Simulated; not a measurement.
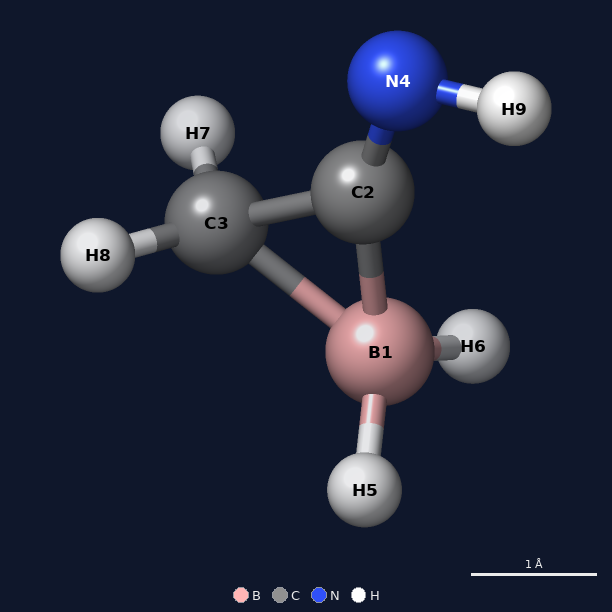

Orthographic view with a scale bar. The species has charge −1 and is a spin singlet. The geometry was computed by an optimisation with PBE-D4/def2-SVPD. No frequency run is at hand to confirm it as a minimum.

Reconstruct the coordinates (Å) as seen: x to the right, y up, z towards the viewer, origin at the mean of the atomic positions.

```xyz
9
C2H5BN
B    0.37  -0.88  -0.46
C    0.23   0.40   0.44
C   -0.94   0.16  -0.45
N    0.51   1.29   1.33
H    0.25  -1.99   0.07
H    1.12  -0.83  -1.44
H   -1.09   0.88  -1.28
H   -1.89  -0.10   0.06
H    1.45   1.07   1.73
```

Run time: the calculation behind this (9 atoms in its input) took 11 s on 2 threads of Intel Xeon 6975P-C. The host was shared, and the program was a development build.
